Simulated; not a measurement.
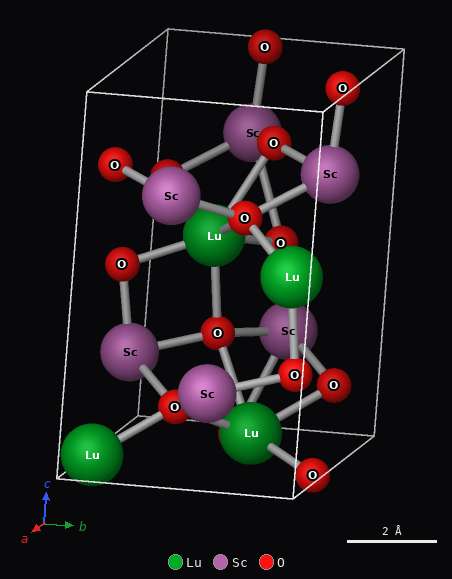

A ball-and-stick rendering, viewed slightly off an axis. The wireframe shows the conventional unit cell. Cell: a = 5.81 Å, b = 5.61 Å, c = 8.75 Å, α = 90.00°, β = 104.22°, γ = 90.00°.

Provenance: a structure type filled with these elements by a generator (whether the compound takes this form wasn't checked). Earlier steps of the study, as a rule a relaxation of our own, may have changed the cell and positions, so they can lie some per cent off the listed ones. It went into a calculation with the program.

> State composition, symmetry and coordination.

This is LuScO3. It belongs to space group Cc (No. 9) and has a base-centred monoclinic lattice. In the cell are 4 Lu, 4 Sc, 12 O, which makes 4 formula units. The coordination, counted out to bonding distance, is Lu 6, Sc 6 and O 4.

The calculation used DFT PBE, scalar-relativistic, plane waves, PAW, with plane-wave cutoff 420 eV, k-points about 0.26 Å⁻¹ apart, Gaussian smearing of 0.02 eV, no spin polarisation.

> Classify it as metallic or gapped, with the value.

An insulator at this level, with a gap of 3.89 eV, indirect.

> Give the Bader charge of each element.

Lu +2.10 e; Sc +1.99 e; O -1.38 to -1.35 e.

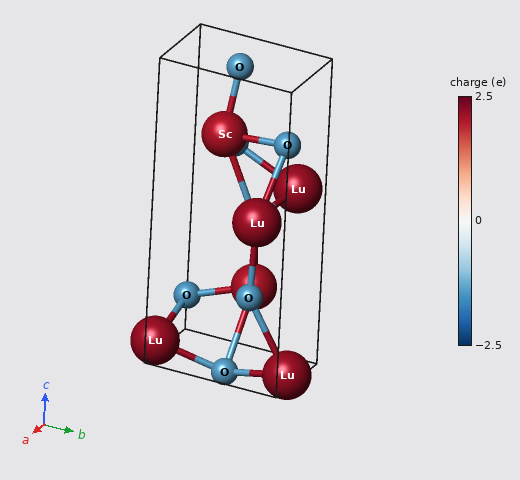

The atoms coloured by those charges. The run's cell of 10 atoms is drawn, so axes and origin can differ from the first picture.

> Has the structure come to rest?

Yes. All forces vanish to within 0.01 eV/Å. The pressure is 0.0 GPa, close to zero.

Run time: the PBE single point behind this (10 atoms in its input) took 8.6 min of wall time on one thread of Arm Neoverse V1, with a peak memory of 1 GiB. The command was `dft run input.yaml --threads 1 --pin off --max-ram 2560MiB --backend cpu --events-out ev --progress --plain --runs-dir out`. The host was shared with other jobs. The program was a development build.
